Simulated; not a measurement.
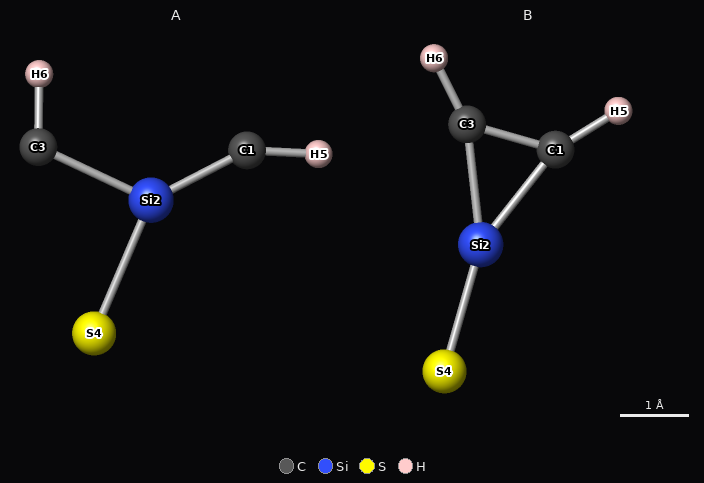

Two geometries of C2H2SSi, drawn at one scale. One is the start of a relaxation, the other its converged end. Style: ball-and-stick. Shown at a tilt.

All numbers below come from an electronic-structure code, RKS PBE-D4/def2-SVP. Settings: force threshold 0.03 eV/Å; at most 250 steps.

**Which one is relaxed?**

Structure B is the relaxed one. Over 10 accepted moves (11 points after the start) the energy falls by 6.752 eV. The largest force component goes from 4.7 to 0.017 eV/Å. The line search rejected the trial step at point 9 of the run, counted from 0. C3 moves most after the best rigid fit: 1.21 Å. Largest moves by element: C 1.21 Å, H 1.02 Å, Si 0.75 Å, S 0.57 Å. Near-neighbour distances that change, for instance: C1–C3 3.150 → 1.381 Å, Si2–S4 2.160 → 1.959 Å, C1–Si2 1.641 → 1.801 Å, Si2–C3 1.864 → 1.800 Å. New bonds form, among them: C1–C3 (3.15 → 1.38 Å). Among the angles between lasting bonds that change: C1–Si2–C3 127.9° → 45.1°, C3–Si2–S4 92.6° → 157.4°, Si2–C3–H6 113.4° → 159.8°. Cost: 15 s on 2 threads of Arm Neoverse V2, on a shared host.
